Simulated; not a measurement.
## Sn: single-point calculation

- system: Sn (1 atom in the cell)
- method: DFT HSE06, scalar-relativistic, plane waves, PAW, no spin polarisation (unnamed code)

The structure was built on a prototype by a generator; it need not be a known phase. It belongs to a series of runs on one base structure; here: volume 26.730 Å³/atom. Figures and captions count atoms from 1; the log counts them from 0 in places.

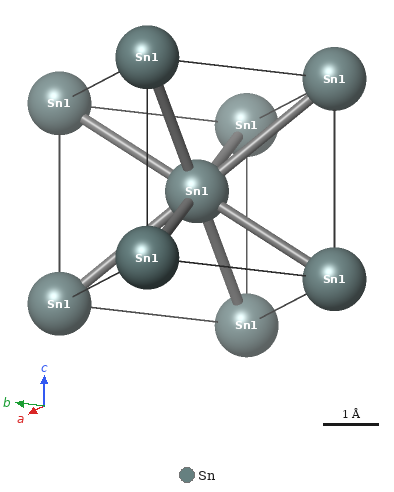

**Figure 1.** The structure (ball-and-stick view of the cell 2 times as large as that of the calculation, set on its symmetry axes, seen at an oblique angle; atoms are numbered from 1 in the order of the input).

The input:
```yaml
crystal:
  lattice:
    - [-1.8835570878, 1.8835570878, 1.8835570878]
    - [1.8835570878, -1.8835570878, 1.8835570878]
    - [1.8835570878, 1.8835570878, -1.8835570878]
  atoms:
    - { symbol: Sn, position: [0.0, 0.0, 0.0] }
basis:
  ecutwfc: 600
  ecutrho_ratio: 5
kpoints:
  mp_grid: { grid: [8, 8, 8] }
hamiltonian:
  xc: hse06
scf:
  occupations: { method: gaussian, width: 0.05 }
output:
  forces: true
  stress: true
  eigenvalues: true
```

Log:
```
Warning: output.stress: scf.convergence.dr2_threshold = 1e-7 eV (the SCF's general default) is looser than the 1e-10 eV advised for a printed stress (1e-10 eV for each atom of the cell: 1). What an SCF threshold leaves in a stress goes as its square root, and in the free energy as the threshold itself, and one threshold admits the most on a small cell: of the crystals measured, under no hybrid functional and no lock of the moments, on runs that ended without the residual-converged pass, on stresses that held no estimate of that error, the worst erred by over 100 MPa in a component at 1e-7 eV an atom and by under 5 at 1e-10. Set scf.convergence.dr2_threshold to 1e-10 eV or tighter. The threshold is an SCF's pass mark: one that does not reach it within its budget of iterations ends unconverged, or closes short of it on a stop that the run arms, and scf.convergence.dr2_threshold's page says what that costs each kind of run
Warning: output.stress: scf.exx.energy_threshold = 1e-6 eV is looser than the 1e-8 eV advised for a stress under a hybrid functional (1e-8 eV for each atom of the cell: 1). Every SCF of the exchange loop can meet its threshold on dr2 while the loop round them stops early: no threshold on dr2 bounds what that leaves in the stress. Set scf.exx.energy_threshold to 1e-8 eV or tighter. The threshold is the loop's pass mark: a loop that does not reach it within its budget of cycles ends unconverged, and scf.exx.energy_threshold's page has the law
Engine: dft, aarch64-unknown-linux-gnu
Pseudopotentials: kind: paw
Pseudopotential: Sn, paw, valence charge 14, recommended cutoff 420 eV (normal), Sn.paw
Functional definition: HSE06
  parameter a = 0.25
  parameter omega = 0.11/bohr
  exchange = pbe_x - a*pbe_x_sr(omega) + a*exact_x_sr(omega)
  correlation = pbe_c
Crystal: 1 atoms, lattice volume = 26.730 Å³
Basis set: ecut = 600 eV, 935 PW (Γ), exchange–correlation on 60×60×60 points (8 copies of the dense FFT grid, shifted against one another)
Bands: 11, of which v1, the nominal top of the filled ones, is band 7 counted from 1 (6 counted from 0)
Symmetry: 48 space group operations
Space group: Im-3m (ITA 229), of the structure as read, at distance tolerance 3.0e-5 Å
k-points: 29 of 512
Non-local potential: Sn, projectors of the file, l = 0: 2, l = 1: 2, l = 2: 2, l = 3: 2
PAW form: soft (Blöchl's): semilocal exchange-correlation on the pseudo side does not see the compensation charge
PAW frozen core: Sn, regenerated for the run's functional, and the local potential with it (the file was generated under x = pbe(κ = 0.804, μ = 0.2195149727645171), c = pbe(β = 0.06672455060314922))
PAW one-centre angular grid: Sn, 590 points (default); XC on 64 Gauss nodes
Initial density: superposition of atomic densities (neutral atoms: chi_scale 0, normalization atom), corrected by the library's trained network
Initial wavefunctions: pseudopotential atomic-orbital guess
Functional: x = pbe(κ = 0.804, μ = 0.2195149727645171), c = pbe(β = 0.06672455060314922), warm-up for x = pbe(κ = 0.804, μ = 0.2195149727645171) + 0.25 (exact − pbe) at short range (hse, ω = 0.20786987370883472 Å⁻¹), c = pbe(β = 0.06672455060314922); HSE06 as pw.x's `hse` composes it (authors' and Libxc's form: `xc: wpbeh`)
SCF iter   1: F=—  HF=-6024.119051 eV  |F-HF|=—  |Δ(HF+E_count)|=         —  Δρ=7.93e-4  dr2=8.61e-5  ethr=1.77e-3  ⟨swp⟩=10.4  Hψ=1544  notcnv=0
preconditioner: auto → Kerker (q_TF=auto, 2.450 Å⁻¹)  [metal: Δε(μ)=0.037 eV  Ē_g=23.328 eV  σ=0.050 eV  W_gap=0.39  n_scr=12 (ndim 8)  ℏωp=26.9 eV  f_vac=0.000  D(μ)=1.53/eV (n_scr^D=12)]
SCF iter   2: F=—  HF=-6024.119333 eV  |F-HF|=—  |Δ(HF+E_count)|=   2.82e-4  Δρ=4.33e-4  dr2=2.88e-5  ethr=6.15e-7  ⟨swp⟩=5.0  Hψ=1128  notcnv=0  defer=1
SCF iter   3: F=—  HF=-6024.119360 eV  |F-HF|=—  |Δ(HF+E_count)|=   2.74e-5  Δρ=1.38e-4  dr2=4.32e-6  ethr=2.06e-7  ⟨swp⟩=2.8  Hψ=553  notcnv=0
iter 4 solved again at ethr=3.23e-10 eV; its pass at ethr=3.08e-8 eV (dr2=4.52e-8 eV) is discarded
SCF iter   4: F=—  HF=-6024.119363 eV  |F-HF|=—  |Δ(HF+E_count)|=   2.66e-6  Δρ=1.88e-5  dr2=4.49e-8  ethr=3.23e-10  ⟨swp⟩=4.2  Hψ=1387  notcnv=0
SCF iter   5: F=—  HF=-6024.119363 eV  |F-HF|=—  |Δ(HF+E_count)|=   7.23e-8  Δρ=4.32e-6  dr2=4.31e-9  ethr=3.21e-10  ⟨swp⟩=3.0  Hψ=661  notcnv=0
SCF iter   6: F=-6024.119363 eV  HF=-6024.119363 eV  |F-HF|=6.73e-11  |Δ(HF+E_count)|=  4.66e-10  Δρ=8.17e-7  dr2=1.02e-10  ethr=3.08e-11  ⟨swp⟩=3.8  Hψ=762  notcnv=0
SCF 1 converged in 6 iterations: F = -6024.119363 eV  dr2 = 1.02e-10
  greatest PAW one-centre occupation: 0.991 electrons in one spin orbital (limit 2), on the Sn atom at site 0 (counted from 0), in its partial waves of l = 2
Initial density: handed on by an earlier stage of this run
Initial wavefunctions: those handed on with the density
Functional: x = pbe(κ = 0.804, μ = 0.2195149727645171) + 0.25 (exact − pbe) at short range (hse, ω = 0.20786987370883472 Å⁻¹), c = pbe(β = 0.06672455060314922); HSE06 as pw.x's `hse` composes it (authors' and Libxc's form: `xc: wpbeh`)
Exchange kernel: α = 0.2500, screened, ω = 0.2079 Å⁻¹, Wigner–Seitz truncation, v(0) = 1046.8761 eV·Å³, q-mesh 8×8×8, nearest image of the exchange supercell L = 26.10 Å, pair-density grid 15×15×15, without the augmentation charges, whose exchange is taken in its separable form by FFT convolution over the k-point mesh (sized by the pseudopotential files, 24×24×24 at the most), smooth part of the exact exchange by density-matrix convolution
Frozen-core exchange: fock
iter 1 solved again at ethr=2.06e-5 eV; its pass at ethr=1.00e-1 eV (dr2=2.88e-3 eV) is discarded
SCF iter   1: F=—  HF=-6028.169514 eV  |F-HF|=—  |Δ(HF+E_count)|=         —  Δρ=5.68e-3  dr2=4.17e-3  ethr=2.06e-5  ⟨swp⟩=4.9  Hψ=1906  notcnv=0
preconditioner: auto → none  [insulator: Δε(μ)=0.082 eV  Ē_g=25.743 eV  σ=0.050 eV  W_gap=0.75  n_scr=12 (ndim 8)  ℏωp=26.9 eV  f_vac=0.000  D(μ)=0.79/eV (n_scr^D=0)]
SCF iter   2: F=—  HF=-6028.168299 eV  |F-HF|=—  |Δ(HF+E_count)|=   1.22e-3  Δρ=1.94e-3  dr2=7.28e-4  ethr=2.06e-5  ⟨swp⟩=3.0  Hψ=715  notcnv=0
SCF iter   3: F=—  HF=-6028.170512 eV  |F-HF|=—  |Δ(HF+E_count)|=   2.21e-3  Δρ=1.11e-3  dr2=1.58e-4  ethr=3.50e-6  ⟨swp⟩=4.0  Hψ=761  notcnv=0
SCF iter   4: F=—  HF=-6028.170483 eV  |F-HF|=—  |Δ(HF+E_count)|=   2.86e-5  Δρ=1.69e-4  dr2=8.22e-6  ethr=1.05e-6  ⟨swp⟩=2.7  Hψ=552  notcnv=0
SCF iter   5: F=-6028.170516 eV  HF=-6028.170516 eV  |F-HF|=7.87e-8  |Δ(HF+E_count)|=   3.27e-5  Δρ=7.43e-5  dr2=9.04e-7  ethr=2.51e-8  ⟨swp⟩=4.0  Hψ=923  notcnv=0
SCF 2 stopped early in 5 iterations: F = -6028.170516 eV  dr2 = 9.04e-7
hybrid outer 1: dexx = +2.415e-3 eV, tail = 1.60e-5 eV
Exchange kernel: α = 0.2500, screened, ω = 0.2079 Å⁻¹, Wigner–Seitz truncation, v(0) = 1046.8761 eV·Å³, q-mesh 8×8×8, nearest image of the exchange supercell L = 26.10 Å, pair-density grid 15×15×15, without the augmentation charges, whose exchange is taken in its separable form by FFT convolution over the k-point mesh (sized by the pseudopotential files, 24×24×24 at the most), smooth part of the exact exchange by density-matrix convolution
Frozen-core exchange: fock
SCF iter   1: F=—  HF=-6028.170358 eV  |F-HF|=—  |Δ(HF+E_count)|=         —  Δρ=4.01e-5  dr2=2.74e-7  ethr=5.70e-7  ⟨swp⟩=3.7  Hψ=740  notcnv=0
preconditioner: auto → none  [insulator: Δε(μ)=0.109 eV  Ē_g=25.705 eV  σ=0.050 eV  W_gap=0.88  n_scr=12 (ndim 8)  ℏωp=26.9 eV  f_vac=0.000  D(μ)=0.50/eV (n_scr^D=0)]
SCF iter   2: F=—  HF=-6028.170359 eV  |F-HF|=—  |Δ(HF+E_count)|=   7.70e-7  Δρ=1.35e-5  dr2=3.87e-8  ethr=1.65e-9  ⟨swp⟩=4.1  Hψ=943  notcnv=0
SCF iter   3: F=-6028.170359 eV  HF=-6028.170359 eV  |F-HF|=1.69e-10  |Δ(HF+E_count)|=   1.32e-9  Δρ=6.49e-6  dr2=6.07e-9  ethr=1.94e-10  ⟨swp⟩=2.7  Hψ=609  notcnv=0  defer=6
SCF 3 converged in 3 iterations: F = -6028.170359 eV  dr2 = 6.07e-9
  Residual-converged pass: ⟨swp⟩=3.7  Hψ=747  notcnv=0  max |occ|·‖R‖ = 2.4e-6 eV (tolerance 2.4e-6 eV)  dr2=5.95e-9  dr2_onsite=6.87e-10  max |Δocc| = 2.8e-10
```

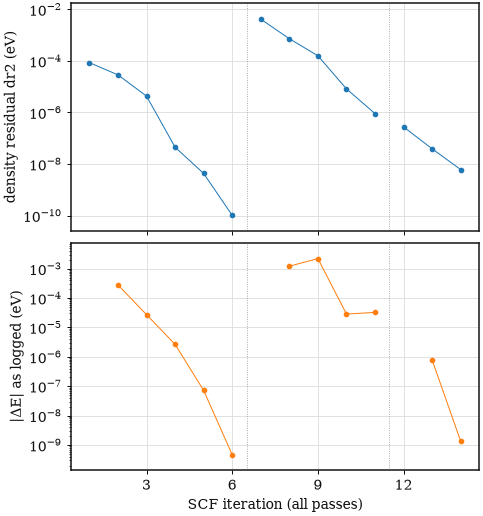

**Figure 2.** Convergence of the self-consistent field: density residual dr2 and size of the energy change against the SCF iteration. The run starts with a semilocal functional; after that each stretch between dotted lines is one SCF of the hybrid functional between two exact rebuilds of the exchange operator by the outer loop. Early passes are stopped at a loose threshold. The passes take 6, 5 and 3 iterations.

```
hybrid outer 2: dexx = +2.335e-7 eV, tail = 1.77e-8 eV, Δε = 2.99e-3 eV (about 1.44e-4 eV left of the loop's levels)
hybrid SCF converged: 2 outer / 8 inner (+6 warm-up), last move |dexx| = 2.34e-7 eV, tail = 1.77e-8 eV
Stability not checked: this state was not tested for a lower state beside it, because the functional holds exact exchange (a hybrid, or Hartree-Fock), whose exchange loop this test does not read (fock_operator; see scf.lower_state_search)
Free energy (F): -6028.170359 eV
Frozen-core exchange: fock
Harris-Foulkes:  -6028.170359 eV  (|F-HF|=1.69e-10)
Internal energy: -6028.169730 eV  (E = F + TS)
E sigma→0 (E₀):  -6028.170044 eV
Entropy (-TS):   -0.000629 eV (-0.629 meV/atom)
Fermi energy:    10.986818 eV
--- Per-component energies (eV) ---
  E_band       = -104.139510
  E_kinetic    = 185.482176
  E_local      = -810.012992  (includes V_loc(G=0)·N_el)
  E_nonlocal   = -33.624347
  E_hartree    = 515.598264
  E_xc         = -300.711827
  E_vxc        = -77.037322  (∫ρ·V_xc dr)
  E_exx        = -36.102710  (= α·E_x^exact, valence–valence)
  E_paw        = -4185.796173  (= ΣΔE_a)
  E_vpaw       = -327.937788  (= ΣTr[D̂ρ^β])
  E_aug_tail   = -0.000000  (compensation charges beyond the density's cutoff)
  E_ewald      = -1363.260991
  E_core_change = 0.258873  (= ΣΔE_core)
  E_smearing   = -0.000629  (= −TS)
  E_closure    = -0.000003  (closes the sum)
  Σ components = -6028.170359   (vs F -6028.170359, Δ=9.09e-13)
--- Forces (eV/Å), atoms counted from 1 ---
  atom   1  Sn     0.00000000    -0.00000000    -0.00000000
  max |Σ_I F_I| component: 7.40e-32 eV/Å
--- Stress (GPa, compression-positive) ---
       -0.117345       0.000000      -0.000000
        0.000000      -0.117345      -0.000000
        0.000000      -0.000000      -0.117345
  P = ⅓ Tr σ = -0.1173 GPa (-1.173 kbar)
--- Band table (eV; the first three rows and the last of 29) ---
  k-point 0: bands = ["-12.8720", "-12.8720", "-12.8720", "-12.7190", "-12.7190", "-1.5588", "20.0714", "20.0714", "20.0714", "23.9473", "23.9473"]
  k-point 1: bands = ["-12.8795", "-12.8622", "-12.8376", "-12.7272", "-12.7203", "-1.1721", "17.2792", "18.7862", "19.5457", "22.0294", "22.3468"]
  k-point 2: bands = ["-12.8976", "-12.8472", "-12.7535", "-12.7396", "-12.7233", "-0.0071", "12.8121", "16.9383", "18.4124", "20.7278", "20.9919"]
  k-point 28: bands = ["-12.8958", "-12.8958", "-12.6540", "-12.6540", "-12.6540", "8.6651", "10.4858", "10.4858", "10.4858", "15.1575", "15.1575"]
```

Summary:

- outcome: converged
- space group (tolerance 0.01 Å): Im-3m (229)
- electrons treated: 14
- free energy: −6028.1704 eV
- Fermi energy: 10.987 eV
- gap on the k-point mesh: none (metallic)
- pressure: −0.12 GPa
- largest force (length of the vector): under 0.001 eV/Å
- hardware: 4 threads of an Arm (aarch64) CPU, shared host
- wall time: 19 s (CPU time 68 s)
- peak memory: 2.1 GiB

Warnings of the run: the exchange loop's threshold is looser than advised for the stress; the SCF threshold is looser than advised for the printed stress.
